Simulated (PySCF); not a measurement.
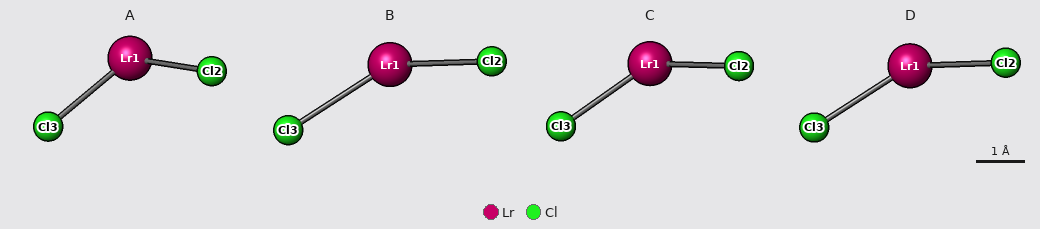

4 geometries from one relaxation of LrCl$_{2}$ (charge +1), in shuffled order. The picture is a ball-and-stick view, seen from a free direction.

Method: RKS PBE0, Lr Stuttgart RSC 1997 with ECP60, Cl def2-SVP; non-relativistic Hamiltonian with scalar-relativistic core potentials; density fitting (PySCF 2.14.0). (symmetry kept (C2v))

Order the frames from highest to lowest energy.

B, D, C, A. They are steps 0, 1, 2, 6, at +78.6 kJ/mol, +23.9 kJ/mol, +9.04 kJ/mol relative to the last. The energy falls by 78.6 kJ/mol in 6 geometry steps. Largest force component: 2.4 eV/Å at the start, 0.00098 eV/Å at the end. The largest moves after the best rigid fit, 0.47 Å, are those of Cl2 and Cl3. By element the largest moves are Cl 0.47 Å, Lr 0.21 Å. Among the contacts that change: Lr1–Cl2 2.580 → 2.340 Å. Bond angles that change, for instance: Cl2–Lr1–Cl3 131.8° → 108.0°. Cost: 79 s on 2 threads of Intel(R) Xeon(R) Platinum 8259CL CPU @ 2.50GHz (Skylake/Cascade Lake), with other jobs on the host, peak memory 0.68 GiB.
